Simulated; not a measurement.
# What NaMgBr3 (model cell, started as cubic perovskite with Mg in the octahedra) distorts into, part 2 of 3

Aim: this structure of NaMgBr3 (model cell, started as cubic perovskite with Mg in the octahedra) is to be tested for unstable modes, and one is followed downhill.

DFT PBE, scalar-relativistic, plane waves, PAW.

So far, highest frequency on the path or at a solved wavevector (cm⁻¹): step 2 (response at finite wavevector) 272. Also lowest frequency on the path (cm⁻¹): step 2 -78.9.

The structure was built from a prototype and need not be the compound's stable phase.

### 6. Relaxing from the distorted cell

Starting from the lowest point found, all atoms and the cell are let go, so that strain and other modes of the same symmetry can join in.

Input file input.yaml:

```yaml
crystal:
  lattice:
    - [5.3131069714, 0.0, 0.0]
    - [0.0, 5.3131069714, 0.0]
    - [0.0, 0.0, 5.3131069714]
  atoms:
    - { symbol: Na, position: [0.0, 0.0798523484, 0.0798523484] }
    - { symbol: Mg, position: [0.5, 0.5019103591, 0.5019103591] }
    - { symbol: Br, position: [0.5, 0.4893636, -0.0022831964] }
    - { symbol: Br, position: [0.5, -0.0022831964, 0.4893636] }
    - { symbol: Br, position: [0.0, 0.4893636, 0.4893636] }
kpoints:
  mp_grid: { grid: [4, 4, 4] }
hamiltonian:
  xc: pbe
scf:
  occupations: { method: fixed }
output:
  forces: true
  stress: true
  eigenvalues: true
relax:
  adjacent_minimum: "off"
  f_tol: 0.002
  max_steps: 120
  cell: { stress_tol: 0.03 }
```

Started as:

```sh
$ dft run input.yaml --threads 4 --pin off --max-ram 14336MiB --backend cpu --events-out ev --progress --plain --runs-dir out
```

Numbers of over 12 decimals in the logs are rounded to 6 here.

The log of the run:

```text
[...]
Crystal: 5 atoms, lattice volume = 149.984 Å³
Basis set: ecut = 420 eV, 2945 PW (Γ), exchange–correlation on 72×72×72 points (8 copies of the dense FFT grid, shifted against one another)
Bands: 25, of which v1, the nominal top of the filled ones, is band 20 counted from 1 (19 counted from 0)
Symmetry: 4 space group operations
[...]
k-points: 21 of 64 (time reversal used)
[...]
SCF iter   1: F=—  HF=-11766.707501 eV  |F-HF|=—  |Δ(HF+E_count)|=         —  Δρ=5.87e-4  dr2=1.05e-3  ethr=1.77e-3  ⟨swp⟩=6.7  Hψ=2505  notcnv=0  defer=57
[...]
SCF iter   6: F=-11766.707806 eV  HF=-11766.707806 eV  |F-HF|=1.34e-8  |Δ(HF+E_count)|=   6.13e-8  Δρ=3.69e-6  dr2=2.05e-8  ethr=2.50e-10  ⟨swp⟩=12.8  Hψ=3051  notcnv=0
SCF 1 converged in 6 iterations: F = -11766.707806 eV  dr2 = 2.05e-8
[...]
relax step   1: F+E_penalty+E_count = -11766.70780569 eV  Δ(F+E_penalty+E_count) = +0.000e0 eV  max|allowed force component| = 1.101e-1 eV/Å  Δτ_max = 0.0000 Å  P = +0.296 GPa  Ω = 149.984 Å³  (6 SCF iters, dr2 threshold 1.00e-7 eV, accepted)
Crystal: 5 atoms, lattice volume = 152.832 Å³
Basis set: ecut = 420 eV, 2949 PW (Γ), exchange–correlation on 72×72×72 points (8 copies of the dense FFT grid, shifted against one another)
[...]
iter 1 solved again at ethr=6.68e-5 eV; its pass at ethr=3.10e-3 eV (dr2=2.67e-2 eV) is discarded
[...]
SCF iter   5: F=-11766.729335 eV  HF=-11766.729335 eV  |F-HF|=4.39e-7  |Δ(HF+E_count)|=   6.44e-6  Δρ=1.89e-5  dr2=3.86e-7  ethr=1.25e-9  ⟨swp⟩=10.9  Hψ=3529  notcnv=0
SCF 2 converged in 5 iterations: F = -11766.729335 eV  dr2 = 3.86e-7
relax step   2: F+E_penalty+E_count = -11766.72933503 eV  Δ(F+E_penalty+E_count) = -2.153e-2 eV  max|allowed force component| = 1.131e-1 eV/Å  Δτ_max = 0.0833 Å  P = -0.109 GPa  Ω = 152.832 Å³  energy of the carried Pulay correction = -1.566e-4 eV  (5 SCF iters, dr2 threshold 5.00e-7 eV, accepted)
Crystal: 5 atoms, lattice volume = 153.591 Å³
Basis set: ecut = 420 eV, 2985 PW (Γ), exchange–correlation on 72×72×72 points (8 copies of the dense FFT grid, shifted against one another)
[...]
SCF iter   6: F=-11766.758382 eV  HF=-11766.758381 eV  |F-HF|=1.03e-6  |Δ(HF+E_count)|=   6.89e-6  Δρ=9.49e-6  dr2=2.59e-7  ethr=1.25e-9  ⟨swp⟩=12.6  Hψ=3312  notcnv=0
SCF 3 converged in 6 iterations: F = -11766.758382 eV  dr2 = 2.59e-7
relax step   3: F+E_penalty+E_count = -11766.75838215 eV  Δ(F+E_penalty+E_count) = -2.905e-2 eV  max|allowed force component| = 1.183e-1 eV/Å  Δτ_max = 0.1951 Å  P = +0.134 GPa  Ω = 153.591 Å³  energy of the carried Pulay correction = -1.978e-4 eV  (6 SCF iters, dr2 threshold 5.00e-7 eV, accepted)
[...]
relax step   4: F+E_penalty+E_count = -11766.76347626 eV  Δ(F+E_penalty+E_count) = -5.094e-3 eV  max|allowed force component| = 6.019e-2 eV/Å  Δτ_max = 0.1129 Å  P = +0.016 GPa  Ω = 155.077 Å³  energy of the carried Pulay correction = -2.780e-4 eV  (6 SCF iters, dr2 threshold 5.00e-7 eV, accepted)
[...]
relax step   5: F+E_penalty+E_count = -11766.76786230 eV  Δ(F+E_penalty+E_count) = -4.386e-3 eV  max|allowed force component| = 1.841e-2 eV/Å  Δτ_max = 0.0267 Å  P = +0.008 GPa  Ω = 155.108 Å³  energy of the carried Pulay correction = -2.796e-4 eV  (5 SCF iters, dr2 threshold 2.26e-7 eV, accepted)
[...]
relax step   6: F+E_penalty+E_count = -11766.76879297 eV  Δ(F+E_penalty+E_count) = -9.307e-4 eV  max|allowed force component| = 3.445e-3 eV/Å  Δτ_max = 0.0323 Å  P = +0.014 GPa  Ω = 154.989 Å³  energy of the carried Pulay correction = -2.732e-4 eV  (6 SCF iters, dr2 threshold 2.12e-8 eV, accepted)
[...]
relax step   7: F+E_penalty+E_count = -11766.76874424 eV  Δ(F+E_penalty+E_count) = +4.873e-5 eV  max|allowed force component| = 8.401e-3 eV/Å  Δτ_max = 0.0093 Å  P = -0.018 GPa  Ω = 155.115 Å³  energy of the carried Pulay correction = -2.800e-4 eV  (6 SCF iters, dr2 threshold 7.42e-10 eV, rejected (line search))
[...]
relax step   8: F+E_penalty+E_count = -11766.76881437 eV  Δ(F+E_penalty+E_count) = -2.140e-5 eV  max|allowed force component| = 3.652e-4 eV/Å  Δτ_max = 0.0033 Å  P = -0.000 GPa  Ω = 155.049 Å³  energy of the carried Pulay correction = -2.765e-4 eV  (7 SCF iters, accepted)
Basis set: ecut = 420 eV, 3017 PW (Γ), exchange–correlation on 72×80×80 points (8 copies of the dense FFT grid, shifted against one another)
[...]
SCF iter   8: F=-11766.769016 eV  HF=-11766.769016 eV  |F-HF|=1.82e-12  |Δ(HF+E_count)|=  4.91e-11  Δρ=1.93e-8  dr2=9.00e-13  ethr=1.00e-12  ⟨swp⟩=14.3  Hψ=3658  notcnv=0
SCF 9 converged in 8 iterations: F = -11766.769016 eV  dr2 = 9.00e-13
relax step   9: F+E_penalty+E_count = -11766.76901579 eV  Δ(F+E_penalty+E_count) = -2.014e-4 eV  max|allowed force component| = 3.657e-4 eV/Å  Δτ_max = 0.0000 Å  P = -0.003 GPa  Ω = 155.049 Å³  stress off target by 3.56e-3 GPa  SCF on the basis re-selected at this cell (its energy is not comparable with the rows above)  (8 SCF iters)
basis re-selected at this cell: Δ(F+E_penalty+E_count) = -2.014e-4 eV, ΔP = -0.002 GPa vs the last step (what re-selecting the basis moved, of the pressure what is left beyond the Pulay correction that the steps carried, after the strain that the cell walked since its last selection, with what the two solves' SCF thresholds leave and, on support functions, any second-order correction that the steps lacked; it is no measure of the basis error at this ecutwfc). The dense FFT grid was sized anew with the basis: this SCF ran on 36×40×40 points, the steps before it on 36×36×36, so part of this shift can come from that change (see relax.cell in the input reference). [rest of the remark cut]
SCF converged after 8 iterations
Free energy (F): -11766.769016 eV
[...]
Internal energy: -11766.769016 eV  (E = F + TS)
E sigma→0 (E₀):  -11766.769016 eV
Fermi energy:    1.582723 eV
[...]
--- Forces (eV/Å), atoms counted from 1 ---
  atom   1  Na     0.00000000     0.00005759     0.00005759
  atom   2  Mg     0.00000000    -0.00013062    -0.00013062
  atom   3  Br    -0.00000000     0.00036610    -0.00010022
  atom   4  Br     0.00000000    -0.00010022     0.00036610
  atom   5  Br     0.00000000    -0.00019077    -0.00019077
  max |Σ_I F_I| component: 2.06e-6 eV/Å
--- Stress (GPa, compression-positive) ---
       -0.002366      -0.000000      -0.000000
       -0.000000      -0.002831       0.000732
       -0.000000       0.000732      -0.002831
  P = ⅓ Tr σ = -0.0027 GPa (-0.027 kbar)
--- Band table (eV; the first three rows and the last of 21) ---
  k-point 0: bands = [... 16 lower, 0.8095, 0.9178, 0.9180, 1.1762, 4.1450, 5.3223, 8.4932, 8.5021, ... 1 higher]
  k-point 1: bands = [... 16 lower, 0.5523, 0.7879, 0.8847, 0.9466, 5.0683, 5.8919, 8.3331, 8.7318, ... 1 higher]
  k-point 2: bands = [... 16 lower, 0.3134, 0.7086, 0.8743, 0.8831, 6.2424, 6.9460, 7.4206, 8.9498, ... 1 higher]
  k-point 20: bands = [... 16 lower, 0.5084, 1.3415, 1.4861, 1.5827, 6.1570, 7.2644, 7.3103, 7.4280, ... 1 higher]
--- Relaxed structure (8 steps of the walk, 7 accepted, 1 SCFs on fresh bases) ---
  F+E_penalty+E_count = -11766.76901579 eV   max|allowed force component| = 3.657e-4 eV/Å   (the final SCF, on the basis selected at the relaxed cell)
  cell:  # Å, volume = 155.0490 Å³
    - [5.283432, 0, 0]
    - [0, 5.418013, 0.092814]
    - [0, 0.092814, 5.418013]
  atoms:
    - { symbol: Na, position: [0, 0.124267, 0.124267] }
    - { symbol: Mg, position: [0.500000, 0.497332, 0.497332] }
    - { symbol: Br, position: [0.500000, 0.455155, -0.013393] }
    - { symbol: Br, position: [0.500000, -0.013393, 0.455155] }
    - { symbol: Br, position: [0, 0.494847, 0.494847] }
```

It took 14 s on 4 threads of Arm Neoverse V2, shared host; peak memory 0.44 GiB.

Relaxation path:

```
step  energy less that of the first step (eV)  largest force component (eV/Å)  pressure (GPa)  volume (Å³)
   1                                   0.0000                          0.1101            0.30       149.98
   2                                  -0.0215                          0.1131           -0.11       152.83
   3                                  -0.0506                          0.1183            0.13       153.59
   4                                  -0.0557                          0.0602            0.02       155.08
   5                                  -0.0601                          0.0184            0.01       155.11
   6                                  -0.0610                          0.0034            0.01       154.99
   7                                  -0.0609                          0.0084           -0.02       155.12
   8                                  -0.0610                          0.0004            0.00       155.05
  9*                                  -0.0612                          0.0004            0.00       155.05
```

Relaxation steps marked * repeat the geometry before them on a plane-wave basis chosen anew for their cell, so energy and pressure can jump there. Relaxation step 7 was tried and not accepted.

The run keeps the 4 symmetry operations that it works with, so distortions that break them were not tested.

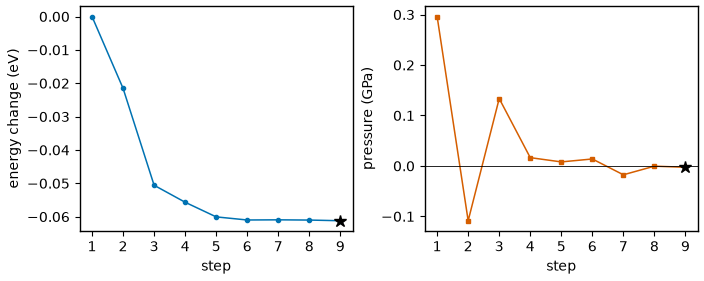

Energy and pressure along the relaxation. Stars mark steps on a basis chosen anew.

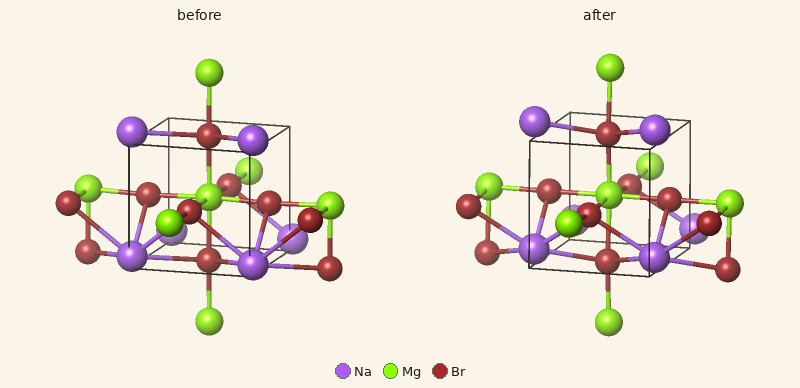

The structure before and after the relaxation, drawn at the same scale.

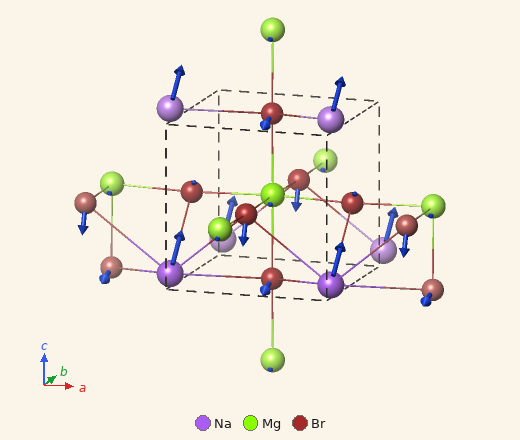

Displacements in the relaxation, exaggerated, measured against the changing cell; the longest in the cell stands for 0.35 Å. Some periodic images of atoms are drawn too.

```
conventional cell, symmetrised  before  after  change
                         a (Å)   5.313  5.283  -0.6 %
                         b (Å)   7.514  7.531  +0.2 %
                         c (Å)   7.514  7.793  +3.7 %
              volume (Å³/atom)   30.00  31.01  +3.4 %
```

The atoms that moved most (Å, as changes of fractional coordinates times the final cell):

```
atom     dx      dy      dz  length
 Na1  0.000   0.245   0.245   0.346
 Br4  0.000  -0.063  -0.186   0.197
 Br3  0.000  -0.186  -0.063   0.197
 Br5  0.000   0.030   0.030   0.043
 Mg2  0.000  -0.025  -0.025   0.036
```

Final coordinates:

```xyz
5
Lattice="5.2834 0.0000 0.0000 0.0000 5.4180 0.0928 0.0000 0.0928 5.4180" Properties=species:S:1:pos:R:3 pbc="T T T"
Na    0.0000    0.6848    0.6848
Mg    2.6417    2.7407    2.7407
Br    2.6417    2.4648   -0.0303
Br    2.6417   -0.0303    2.4648
Br    0.0000    2.7270    2.7270
```

Numbers from this step:

```yaml
pressure: -0.002676 GPa
gap_on_the_k_mesh: 2.562 eV
volume_per_atom: 31.01 Å³
```

The distorted start has space group Amm2; the relaxation ends in Amm2.

### 7. The new phase in its own primitive cell

The relaxed structure is symmetrised, reduced to its primitive cell and relaxed tightly, as its phonons need.

input.yaml, the sections that differ from step 6:

```yaml
crystal:
  lattice:
    - [5.2834322442, 0.0, 0.0]
    - [0.0, 3.765484547, 3.8967436219]
    - [0.0, -3.765484547, 3.8967436219]
  atoms:
    - { symbol: Na, position: [0.0, 0.1242668433, 0.1242668433] }
    - { symbol: Mg, position: [0.5, 0.4973317837, 0.4973317837] }
    - { symbol: Br, position: [0.5, 0.455154596, 0.9866067325] }
    - { symbol: Br, position: [0.5, 0.9866067325, 0.455154596] }
    - { symbol: Br, position: [0.0, 0.4948467557, 0.4948467557] }
relax:
  adjacent_minimum: "off"
  f_tol: 0.001
  max_steps: 60
  cell: { stress_tol: 0.01 }
# kpoints, hamiltonian, scf, output: as in step 6
```

The log of the run:

```text
[...]
Crystal: 5 atoms, lattice volume = 155.049 Å³
Basis set: ecut = 420 eV, 3017 PW (Γ), exchange–correlation on 72×80×80 points (8 copies of the dense FFT grid, shifted against one another)
Bands: 25, of which v1, the nominal top of the filled ones, is band 20 counted from 1 (19 counted from 0)
Symmetry: 4 space group operations
[...]
k-points: 21 of 64 (time reversal used)
[...]
cell:  # Å, volume = 155.0490 Å³
    - [5.2834322442, 0.0, 0.0]
    - [0.0, 3.765484547, 3.8967436219]
    - [0.0, -3.765484547, 3.8967436219]
  atoms:
    - { symbol: Na, position: [0.0, 0.1242668433, 0.1242668433] }
    - { symbol: Mg, position: [0.5, 0.497332, 0.497332] }
    - { symbol: Br, position: [0.5, 0.455155, 0.9866067325] }
    - { symbol: Br, position: [0.5, 0.9866067325, 0.455155] }
    - { symbol: Br, position: [0.0, 0.4948467557, 0.4948467557] }
[key lines of the parts left out:]
SCF converged after 8 iterations
Free energy (F): -11766.769016 eV
Fermi energy:    1.582723 eV
P = ⅓ Tr σ = -0.0027 GPa (-0.027 kbar)
```

Elapsed: 3.9 s, on 4 threads; peak memory 0.43 GiB; 15 s of CPU time.

Little changed from the start: no atom moved by 0.005 Å and no cell edge by 0.1 %.

This step gave:

```
direct gap on mesh : 2.969 eV
```

The largest force component left is 0.33 meV/Å and the pressure is -0.003 GPa, within the tolerances set. The cell now holds 31.01 Å³/atom.

(Part 2 of 3 ends here.)

[Logs are printed without paths, hosts, clocks, repeated set-up lines and the standing remarks that a program may print on its own settings, such as how far it seeks lower states.]

[Hosts, paths, dates, database ids (printed as entryN), source tags and the programs' standing remarks are cut or masked in the printed files.]
